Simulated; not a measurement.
A series of calculations on CH4FO

**1. Relaxation**

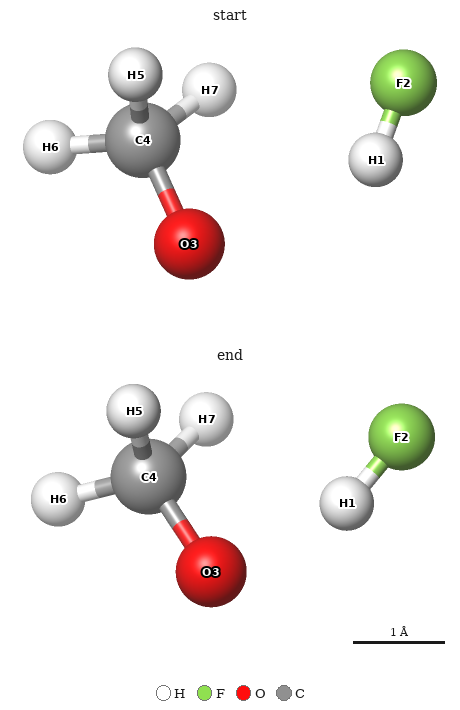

The structure of CH4FO (multiplicity 2) before (top) and after (bottom) a relaxation, at one scale.

A ball-and-stick model, seen at a tilt.

The run was meant to prepare an end point of a later path (reaction) calculation, from a guessed geometry; whether the relaxed structure still is that end point isn't judged here.

Theory: UKS PBE-D4/def2-SVP.

The input:
```yaml
crystal:
  periodic: [false, false, false]
  atoms:
    - { symbol: H, position_ang: [-0.521232, -1.755447, -0.274925] }
    - { symbol: F, position_ang: [0.272586, -2.156599, -0.043893] }
    - { symbol: O, position_ang: [-1.165091, 0.410805, -0.330522] }
    - { symbol: C, position_ang: [0.070144, 0.824627, 0.024757] }
    - { symbol: H, position_ang: [0.188363, 0.583433, 1.124685] }
    - { symbol: H, position_ang: [0.275507, 1.918987, -0.09431] }
    - { symbol: H, position_ang: [0.879724, 0.174094, -0.405892] }
magnetization:
  spin_polarized: true
  initial_magnetization: 1
basis:
  gaussian: { orbitals: def2-SVP }
hamiltonian:
  xc: pbe
  dispersion: d4
relax:
  f_tol: 0.03
  max_steps: 50
output:
  orbitals: {}
```

Command:
```bash
dft run input.yaml --threads 2 --pin off --max-ram 3072MiB --backend cpu --events-out ev --progress --plain --runs-dir out
```

### Describe what moved and what it gained.

After 4 accepted moves (6 points after the start) the energy has fallen by 16.0 kJ/mol. The largest force component goes from 1.1 to 0.011 eV/Å. The line search rejected the trial steps at points 3, 5 of the run, counted from 0. The largest move after the best rigid fit is that of H1, 0.32 Å. By element the largest moves are H 0.32 Å, O 0.28 Å, F 0.16 Å, C 0.08 Å. Some distances before and after: H1–F2 0.919 → 0.958 Å, C4–H6 1.120 → 1.115 Å.

Limits of the set-up: the start holds two separate molecules, 2.3 Å apart at their closest, whose relative position is a soft coordinate.

**2. Relaxation**

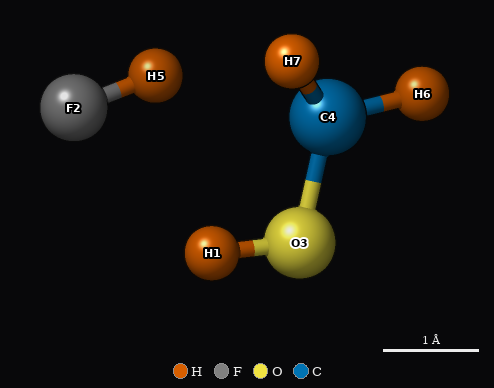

This is the input geometry for a relaxation of CH₄FO (multiplicity 2). The picture is a ball-and-stick view, seen face on.

The run was meant to prepare an end point of a later path (reaction) calculation, from a guessed geometry; whether the relaxed structure still is that end point isn't judged here.

All numbers below come from an electronic-structure code, UKS PBE-D4/def2-SVP.

Input file:
```yaml
crystal:
  periodic: [false, false, false]
  atoms:
    - { symbol: H, position_ang: [-0.843011, -0.738256, -0.736775] }
    - { symbol: F, position_ang: [0.403503, -1.756403, 0.729549] }
    - { symbol: O, position_ang: [-1.040605, 0.209983, -0.602584] }
    - { symbol: C, position_ang: [0.069777, 0.787355, -0.079255] }
    - { symbol: H, position_ang: [0.428022, -0.824243, 0.951198] }
    - { symbol: H, position_ang: [-0.079119, 1.842546, 0.199873] }
    - { symbol: H, position_ang: [1.061434, 0.478918, -0.462106] }
magnetization:
  spin_polarized: true
  initial_magnetization: 1
basis:
  gaussian: { orbitals: def2-SVP }
hamiltonian:
  xc: pbe
  dispersion: d4
relax:
  f_tol: 0.03
  max_steps: 50
```

Command:
```bash
dft run input.yaml --threads 2 --pin off --max-ram 3072MiB --backend cpu --events-out ev --progress --plain --runs-dir out
```

### Predict the outcome.

Over 6 geometry steps the energy falls by 0.98 kJ/mol. Largest force component: 0.21 eV/Å at the start, 0.0057 eV/Å at the end. H1 moves most after the best rigid fit: 0.12 Å. By element the largest moves are H 0.12 Å, F 0.10 Å, O 0.03 Å, C 0.03 Å. Some distances before and after: H1–O3 0.978 → 0.985 Å. Cost: 5.4 s on 2 threads of AMD EPYC 9R14 (Zen 4) (shared host), peak memory 0.15 GiB.

The structure at the end:

```xyz
7

H    -0.7969   -0.7681   -0.6349
F     0.3541   -1.7611    0.6451
O    -1.0221    0.1892   -0.5876
C     0.0708    0.8161   -0.0838
H     0.4133   -0.8533    0.9439
H    -0.0925    1.8800    0.1497
H     1.0734    0.4970   -0.4324
```

After the run, drawn alike:

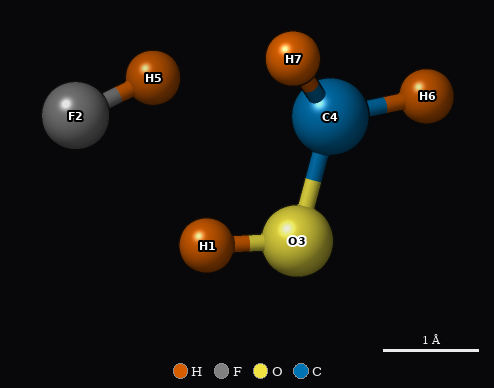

**3. Path**

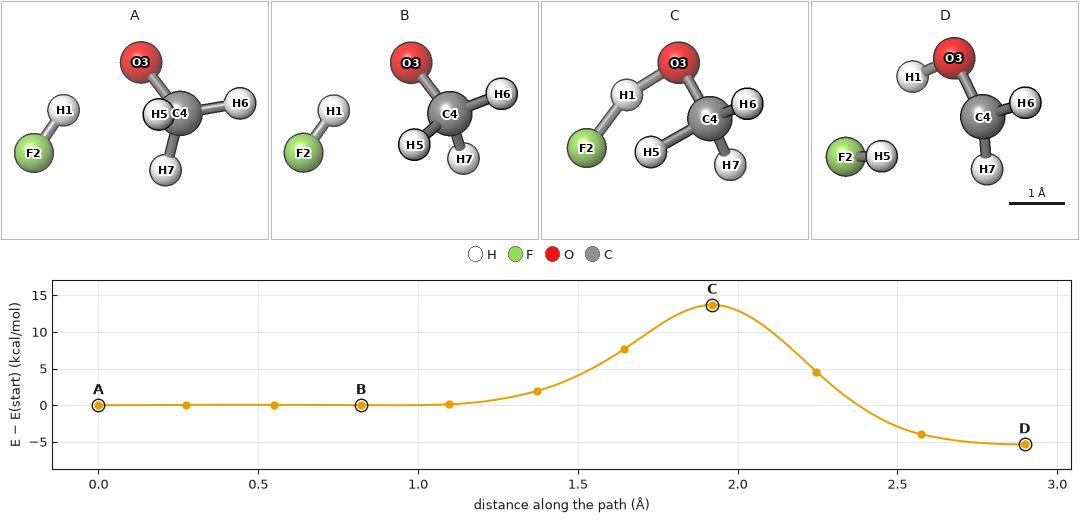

A nudged-elastic-band calculation for CH4FO (multiplicity 2). Images are numbered from 0 (start) to 10 (end). Frames A to D are images 0, 3, 7, 10. The picture is a ball-and-stick view, seen at a tilt.

Theory: UKS PBE-D4/def2-SVP. Settings: 9 movable images; climbing image; force threshold 0.05 eV/Å; iteration limit 60; starting path through a guess of the saddle point.

> Read off the barrier and say what moves.

The highest point, image 7, lies 13.7 kcal/mol above the start and 19.0 kcal/mol above the end; the end is at −5.3 kcal/mol relative to the start. Breaking: C4–H5 (1.13 → 1.26 at the top → 1.99 Å), H1–F2 (0.96 → 1.26 at the top → 1.99 Å). Forming: F2–H5 (2.99 → 1.44 at the top → 0.96 Å), H1–O3 (1.68 → 1.16 at the top → 0.98 Å). The band converged in 12 iterations. The largest component of the band force went from 3.1 to 0.022 eV/Å. The climbing image converged on the top of the path. Its vibrational analysis gives one imaginary mode (1206i cm⁻¹), as a transition state must have.
